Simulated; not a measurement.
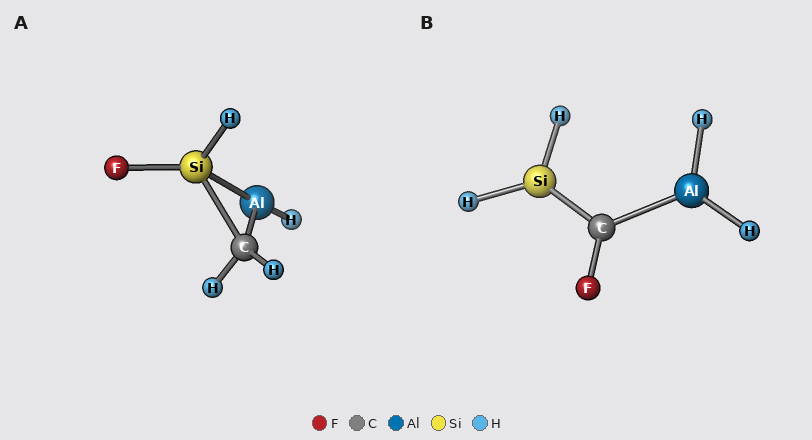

2 stationary structures of one formula. Geometries: PBE-D4/def2-SVP. Electronic energies: PBE-D4/def2-SVP, without zero-point energy. No frequency run is at hand to confirm each as a minimum. Each is one conformer, not always the lowest.

Which structure is the most stable?

A is lowest (C1); B lies 2.270 eV above it (Cs).

Run times: of two timed runs behind this (inputs of 8 atoms), the shorter needed 17 s of wall time and the longer 64 s, on 2 threads of Arm Neoverse V2. The hosts were shared with other jobs. The program was a development build.
